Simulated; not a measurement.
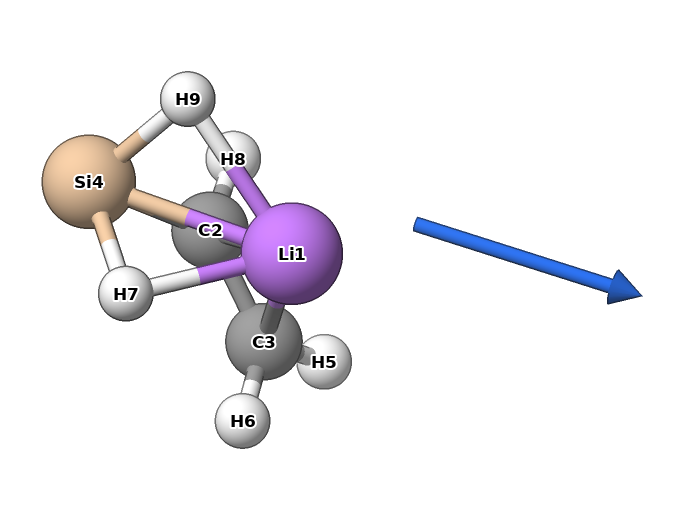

The arrow beside the molecule shows the direction of the dipole moment, from the negative to the positive end (its length means nothing). The computed structure is the end point of a PBE0-D4/def2-TZVP optimisation. No frequency run is at hand to confirm it as a minimum. Properties computed with RKS PBE0-D4/def2-TZVP.

> How large is the dipole moment?

5.65 D; it points from the side of Si4 to the side of Li1, H5 (the outermost atoms at the two ends).

A run of the PBE0-D4/def2-TZVP calculation behind this (9 atoms in its input) took 19 s of wall time on 2 threads of Arm Neoverse V2. The host was shared, and the program was a development build.
